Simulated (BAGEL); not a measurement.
# CH4GaNO (SMILES [NH2][GaH][CH]=O): B3LYP/cc-pVDZ (density fitting with qzvpp-jkfit)

What is the energy change on altering one bond length of CH4GaNO at B3LYP/cc-pVDZ (density fitting with qzvpp-jkfit)? 

Program for the calculation: BAGEL 1.2.2.

7 further runs of the same task are left out: 4 that didn't finish, 3 set aside as unsound or not needed.

### 1 Starting point

CH4GaNO: 8 atoms, total charge 0, spin state singlet. SMILES: `[NH2][GaH][CH]=O`. Geometry: a GFN2-xTB relaxation, a rough one for these elements and not checked as a minimum. This is one conformer, not always the lowest.

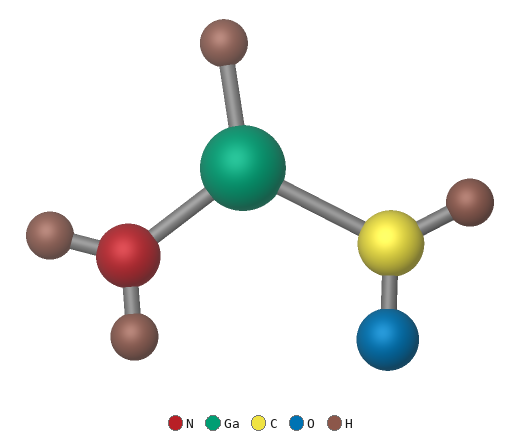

Viewed from a chosen angle; nitrogen red, gallium teal, carbon yellow, oxygen blue, hydrogen brown.

### 2 A single-point energy at B3LYP/cc-pVDZ (density fitting with qzvpp-jkfit)

Contents of dft.json:

```json
{ "bagel": [

{
  "title": "molecule",
  "basis": "cc-pvdz.json",
  "df_basis": "qzvpp-jkfit",
  "angstrom": true,
  "geometry": [
    { "atom": "N", "xyz": [      -0.714580,       1.331450,      -0.545830 ] },
    { "atom": "Ga", "xyz": [       0.687450,       0.334870,       0.011680 ] },
    { "atom": "C", "xyz": [       0.233970,      -1.623620,       0.557810 ] },
    { "atom": "O", "xyz": [      -0.927130,      -1.926780,       0.463820 ] },
    { "atom": "H", "xyz": [      -1.662100,       0.972600,      -0.601100 ] },
    { "atom": "H", "xyz": [      -0.710080,       2.298430,      -0.848980 ] },
    { "atom": "H", "xyz": [       2.125620,       0.995190,       0.044820 ] },
    { "atom": "H", "xyz": [       0.966850,      -2.382140,       0.917780 ] }
  ]
},

{ "title": "ks", "xc_func": "b3lyp" },

{ "title": "print", "file": "orbitals.molden", "orbitals": true }

]}
```

The basis set cc-pVDZ is read from a file made from the Basis Set Exchange's data (not shown).

Command:

```bash
$ BAGEL_NUM_THREADS=1 BAGEL dft.json > dft.out
```

Standard output:

```text
* using 1 threads per process

  ===============================================================
  ===============================================================

  *** Geometry ***

  { "atom" : "N", "xyz" : [     -1.350360,      2.516076,     -1.031469 ] },
  { "atom" : "Ga", "xyz" : [      1.299092,      0.632813,      0.022072 ] },
  { "atom" : "C", "xyz" : [      0.442139,     -3.068197,      1.054108 ] },
  { "atom" : "O", "xyz" : [     -1.752022,     -3.641087,      0.876493 ] },
  { "atom" : "H", "xyz" : [     -3.140914,      1.837948,     -1.135914 ] },
  { "atom" : "H", "xyz" : [     -1.341857,      4.343403,     -1.604340 ] },
  { "atom" : "H", "xyz" : [      4.016840,      1.880637,      0.084698 ] },
  { "atom" : "H", "xyz" : [      1.827082,     -4.501592,      1.734353 ] },

  Number of auxiliary basis functions:      567

  Since a DF basis is specified, we compute 2- and 3-index integrals:
    o Being stored without compression. Storage requirement is 0.036 GB

  Number of basis functions:       89
  Number of electrons      :       56

    * METHOD: MOLECULE                             0.34

  *** Kohn-Sham DFT ***

    * Removing 13860 points whose weight is below 1.00e-10
    * Grid points: 105388

  === Nuclear Repulsion ===
   244.2029083778

       - DIIS with orbital gradients will be used.

  === KS iteration (b3lyp / cc-pvdz.json) ===
      0      -2071.50561218          0.10244199           0.46
      1      -2003.15251604          0.19621980           0.44
      2      -2047.99811575          0.09893002           0.45
      3      -2045.45770008          0.12315699           0.45
      4      -2091.18855797          0.05941228           0.45
      5      -2090.91800473          0.07420224           0.46
      6      -2092.64498798          0.04753482           0.45
      7      -2092.81667547          0.04452424           0.44
      8      -2071.51104255          0.16293104           0.45
      9      -2087.19422662          0.09246826           0.46
     10      -2094.76369410          0.02881824           0.44
     11      -2094.99704049          0.02350512           0.45
     12      -2095.31894305          0.00515094           0.44
     13      -2095.32804318          0.00529084           0.45
     14      -2095.34715847          0.00039624           0.46
     15      -2095.34725163          0.00009963           0.46
     16      -2095.34725696          0.00001996           0.44
     17      -2095.34725719          0.00000363           0.45
     18      -2095.34725720          0.00000102           0.45
     19      -2095.34725720          0.00000053           0.44
     20      -2095.34725720          0.00000022           0.44
     21      -2095.34725720          0.00000003           0.44
     22      -2095.34725720          0.00000001           0.45
     23      -2095.34725720          0.00000001           0.43
    * SCF iteration converged.

    * Permanent dipole moment:
           (   -0.198425,    -0.470185,     0.120960) a.u.

    * METHOD: KS                                  11.26

    * METHOD: PRINT                                0.01

  ===============================================================
```

Wall time 12 s (1 thread of Arm Neoverse V2, shared host); peak memory 0.47 GiB.

### 3 The distorted shape, same level

Contents of calc.json:

```json
{ "bagel" : [

{
  "title" : "molecule",
  "basis" : "cc-pvdz.json",
  "df_basis" : "qzvpp-jkfit",
  "angstrom" : "true",
  "geometry" : [
    { "atom" : "N", "xyz" : [   -1.415566,    1.829719,   -0.824573 ] },
    { "atom" : "Ga", "xyz" : [    0.687450,    0.334870,    0.011680 ] },
    { "atom" : "C", "xyz" : [    0.233970,   -1.623620,    0.557810 ] },
    { "atom" : "O", "xyz" : [   -0.927130,   -1.926780,    0.463820 ] },
    { "atom" : "H", "xyz" : [   -2.363086,    1.470869,   -0.879843 ] },
    { "atom" : "H", "xyz" : [   -1.411066,    2.796699,   -1.127723 ] },
    { "atom" : "H", "xyz" : [    2.125620,    0.995190,    0.044820 ] },
    { "atom" : "H", "xyz" : [    0.966850,   -2.382140,    0.917780 ] }
  ]
},
{ "title" : "ks", "xc_func" : "b3lyp" },
{ "title" : "print", "file" : "orbitals.molden", "orbitals" : "true" }

]}
```

The basis set cc-pVDZ is read from a file made from the Basis Set Exchange's data (not shown).

Command:

```bash
$ BAGEL_NUM_THREADS=1 BAGEL calc.json > calc.out
```

Standard output:

```text
* using 1 threads per process

  ===============================================================
  ===============================================================

  *** Geometry ***

  { "atom" : "N", "xyz" : [     -2.675032,      3.457668,     -1.558217 ] },
  { "atom" : "Ga", "xyz" : [      1.299092,      0.632813,      0.022072 ] },
  { "atom" : "C", "xyz" : [      0.442139,     -3.068197,      1.054108 ] },
  { "atom" : "O", "xyz" : [     -1.752022,     -3.641087,      0.876493 ] },
  { "atom" : "H", "xyz" : [     -4.465585,      2.779540,     -1.662662 ] },
  { "atom" : "H", "xyz" : [     -2.666528,      5.284995,     -2.131088 ] },
  { "atom" : "H", "xyz" : [      4.016840,      1.880637,      0.084698 ] },
  { "atom" : "H", "xyz" : [      1.827082,     -4.501592,      1.734353 ] },

  Number of auxiliary basis functions:      567

  Since a DF basis is specified, we compute 2- and 3-index integrals:
    o Being stored without compression. Storage requirement is 0.036 GB

  Number of basis functions:       89
  Number of electrons      :       56

    * METHOD: MOLECULE                             0.32

  *** Kohn-Sham DFT ***

    * Removing 12809 points whose weight is below 1.00e-10
    * Grid points: 106439

  === Nuclear Repulsion ===
   216.0182954783

       - DIIS with orbital gradients will be used.

  === KS iteration (b3lyp / cc-pvdz.json) ===
      0      -2059.99616202          0.08361872           0.46
      1      -1873.47225704          0.15720311           0.43
      2      -2004.90932641          0.10915296           0.44
      3      -2065.91976343          0.11072925           0.45
      4      -2086.10707138          0.07982240           0.45
      5      -2093.54912766          0.04251374           0.44
      6      -2092.47172501          0.06643480           0.44
      7      -2092.77492094          0.05196716           0.44
      8      -2093.63941036          0.04539548           0.45
      9      -2095.10189572          0.01160736           0.45
     10      -2095.11155927          0.01443176           0.45
     11      -2095.21912804          0.00498249           0.44
     12      -2095.23208769          0.00228763           0.44
     13      -2095.23510510          0.00081059           0.45
     14      -2095.23546461          0.00043515           0.45
     15      -2095.23557344          0.00015039           0.45
     16      -2095.23558928          0.00000987           0.45
     17      -2095.23558944          0.00000925           0.45
     18      -2095.23558950          0.00000332           0.44
     19      -2095.23558951          0.00000018           0.44
     20      -2095.23558951          0.00000008           0.44
     21      -2095.23558951          0.00000007           0.46
     22      -2095.23558951          0.00000002           0.44
     23      -2095.23558951          0.00000001           0.45
    * SCF iteration converged.

    * Permanent dipole moment:
           (   -0.997607,     0.341811,    -0.274955) a.u.

    * METHOD: KS                                  11.21

    * METHOD: PRINT                                0.01

  ===============================================================
```

Run time: 12 s. Hardware: 1 thread of Arm Neoverse V2, shared host; peak memory 0.48 GiB.

### 4 Summary of results

At B3LYP/cc-pVDZ (density fitting with qzvpp-jkfit):

| quantity | value |
| --- | --- |
| first shape: total energy | -2095.34726 Eh |
| first shape: dipole moment | 1.33 D |
| first shape: HOMO energy | -6.02 eV |
| first shape: LUMO energy | -1.83 eV |
| first shape: HOMO–LUMO gap | 4.19 eV |
| distorted shape: total energy | -2095.23559 Eh |
| distorted shape: dipole moment | 2.77 D |
| distorted shape: HOMO energy | -5.00 eV |
| distorted shape: LUMO energy | -2.84 eV |
| distorted shape: HOMO–LUMO gap | 2.16 eV |
| energy change with the N1–Ga2 bond stretched from 1.808 to 2.712 Å | 3.039 eV |

In words: With the N1–Ga2 bond stretched from 1.808 to 2.712 Å the energy rises by 3.04 eV (70 kcal/mol). The first shape isn't relaxed at this level, so the change isn't measured from a minimum.
